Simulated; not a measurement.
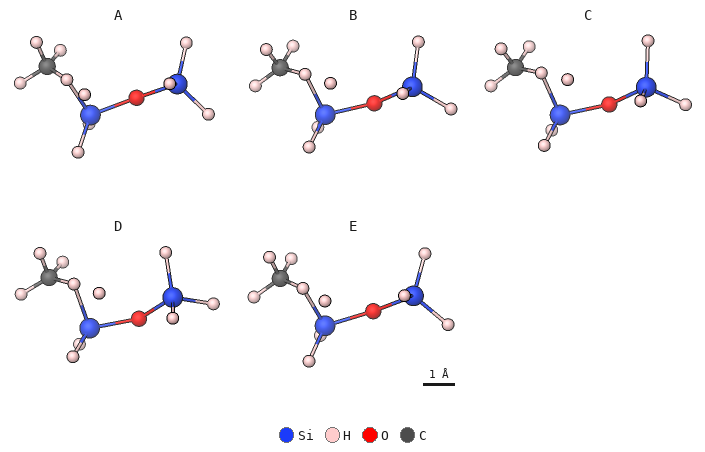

5 geometries from one constrained relaxation of CH₁₀OSi₂, in shuffled order. The picture is a ball-and-stick view, seen at a tilt.

The reaction that was planned forms Si1–C8, H2–H7 and breaks Si1–H2, H7–C8 (atoms numbered from 1 in input order).

Theory: RKS PBE0-D4/def2-SVP. Set-up: held fixed: the distance between atoms 1 (Si) and 8 (C), the distance between atoms 2 (H) and 7 (H), the distance between atoms 1 (Si) and 2 (H), the distance between atoms 7 (H) and 8 (C), counting from 1; force threshold 0.04 eV/Å; at most 150 steps.

> Order the frames from highest to lowest energy.

A, E, B, C, D. They are steps 0, 3, 6, 8, 15, at +33.5 kJ/mol, +9.98 kJ/mol, +7.06 kJ/mol, +4.57 kJ/mol relative to the last. An H atom moves most after the best rigid fit: 0.98 Å. By element the largest moves are H 0.98 Å, O 0.39 Å, Si 0.18 Å, C 0.11 Å. Some distances before and after: O–Si 1.620 → 1.683 Å, H–Si 1.726 → 1.768 Å, H–Si 1.444 → 1.483 Å, O–Si 1.608 → 1.645 Å. Bond angles that change, for instance: Si–O–Si 151.7° → 131.2°, H–C–H 118.0° → 128.2°, H–C–H 127.7° → 117.5°. Among other motions, groups turn about O–Si by about 60°. The energy falls by 33.5 kJ/mol in 14 accepted moves (15 points after the start). The largest force component left free by the constraints goes from 0.67 to 0.02 eV/Å. The line search rejected the trial step at point 10 of the run, counted from 0. Cost: 17 s on 8 threads of Arm Neoverse V1, with other jobs on the host.
